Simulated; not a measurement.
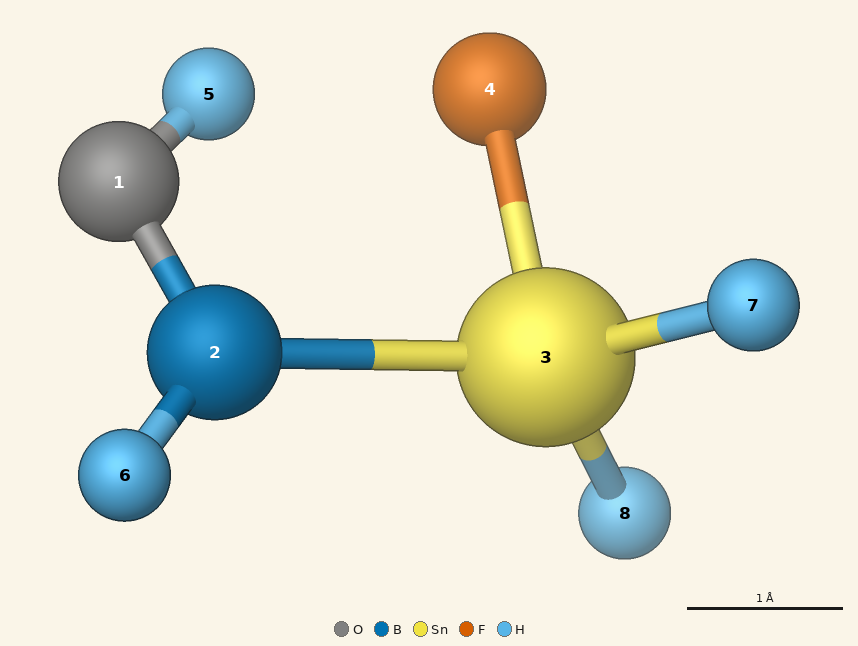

Orthographic view. Atoms fade into the background with distance from the viewer. The computed structure is the end point of a PBE0-D4/def2-TZVP optimisation.

Give the geometry as a Z-matrix, atoms in numerical order, with these reference atoms: 2 to 1; 3 to 2, 1; 4 to 3, 2, 1; 5 to 1, 2, 3; 6 to 2, 1, 5; 7 to 3, 4, 5; 8 to 3, 7, 4.

```
O  
B    1   1.334
Sn   2   2.268   1   110.0
F    3   1.976   2    88.0   1     0.0
H    1   0.975   2   112.4   3     0.0
H    2   1.194   1   120.2   5   180.0
H    3   1.707   4   103.6   5  -123.2
H    3   1.707   7   108.8   4   109.7
```

Run time: the PBE0-D4/def2-TZVP relaxation behind this (8 atoms in its input) took 36 s of wall time on 2 threads of AMD EPYC 7B13. The host was shared, so the time is rough. The program was a development build.
